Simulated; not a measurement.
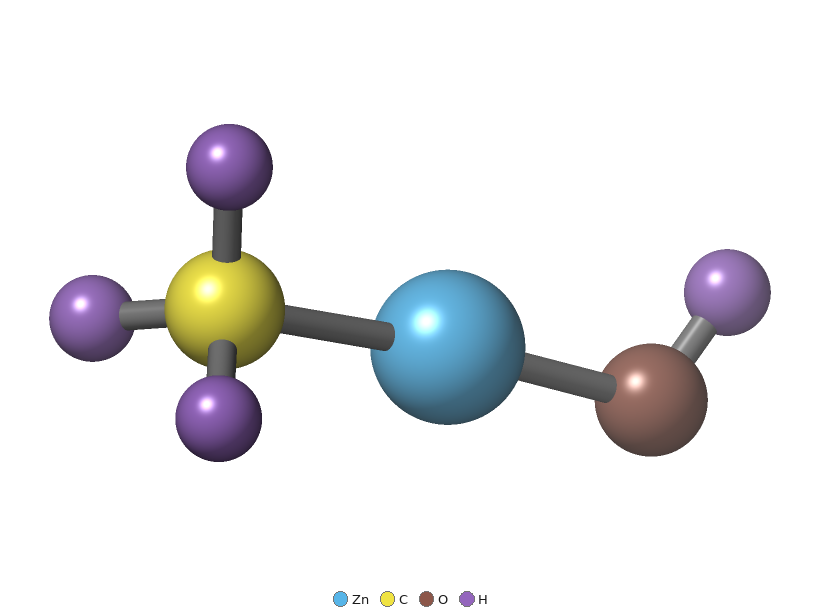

Every bond is drawn as one stick, whatever its order.

The geometry was computed by an optimisation with PBE0-D4/def2-TZVP.

Describe the molecule.

It has 7 atoms: 1 carbon, 4 hydrogen, 1 oxygen and 1 zinc (CH₄OZn). Coordination: 1 Zn linear; 1 C tetrahedral; 1 O bent.

Cost: the PBE0-D4/def2-TZVP relaxation behind this (7 atoms in its input) took 4.1 s (wall time) on 8 threads of Arm Neoverse V1. The host was shared with other jobs. The program was a development build.
